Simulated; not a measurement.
```xyz
6
charge 0, multiplicity 2
B    -1.1362   -0.8929    0.0855
O    -0.1389    0.0028    0.1919
B     0.7693    0.9393    0.1917
H    -0.9733   -1.8316   -0.6359
H    -2.1309   -0.7036    0.7203
H     1.6977    0.9838    0.9490
```

Work out the structure from the coordinates.

Formula B2H3O. The point group is Cs. It is an open-shell species. Coordination: 1 B trigonal planar; 1 O linear; 1 B bent.

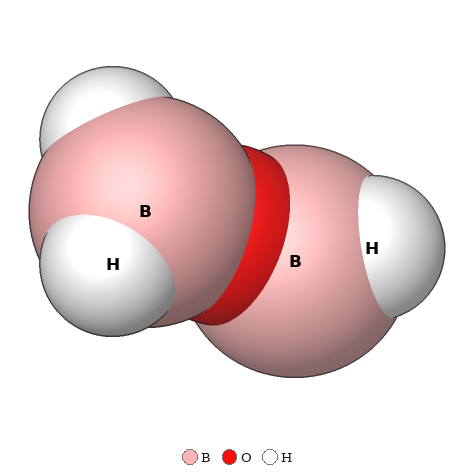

Simulated data, not a measurement (program: the program).

The PBE-D4/def2-TZVPP run behind this (6 atoms in its input) took 2 s of wall time on 2 threads of Intel Xeon. The host was shared, and the program was a development build.
